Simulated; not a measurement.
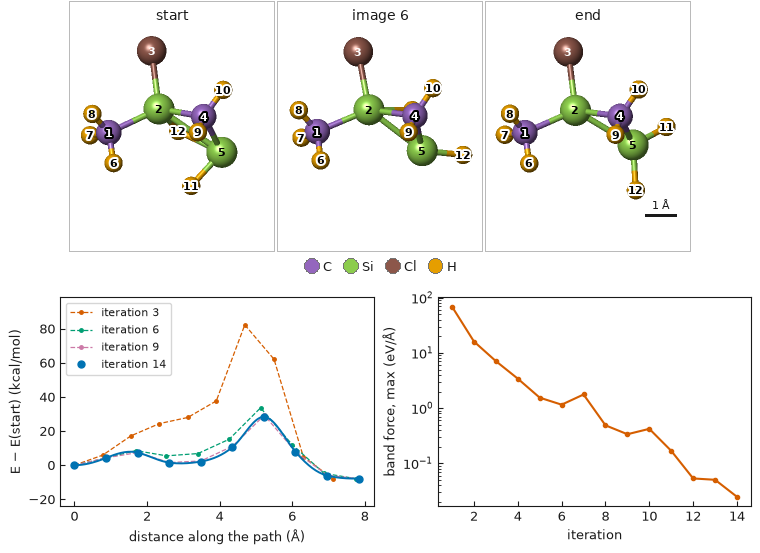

NEB run on C2H7ClSi2. Images are numbered from 0 (start) to 9 (end). The plot follows the band through its iterations. A ball-and-stick model, seen face on.

All numbers below come from RKS PBE0-D4/6-31G* in the program. Set-up: 8 movable images; no climbing image; force threshold 0.03 eV/Å; iteration limit 60; starting path through a guess of the saddle point.

**Did the band converge, and can the barrier be trusted?**

The run is converged, with reservations. The band converged in 14 iterations. The largest component of the band force went from 69 to 0.025 eV/Å. No image climbed, so unless symmetry puts the highest image on the saddle point, the true maximum along this path can be higher. The first iteration put the highest image at 497.5 kcal/mol. Forward barrier 28.4 kcal/mol, backward barrier 36.2 kcal/mol, with image 6 at the top; the reaction energy is −7.9 kcal/mol.

Cost: 2.8 min on 2 threads of AMD EPYC 9B45 (Zen 5), with other jobs on the host, peak memory 0.26 GiB.
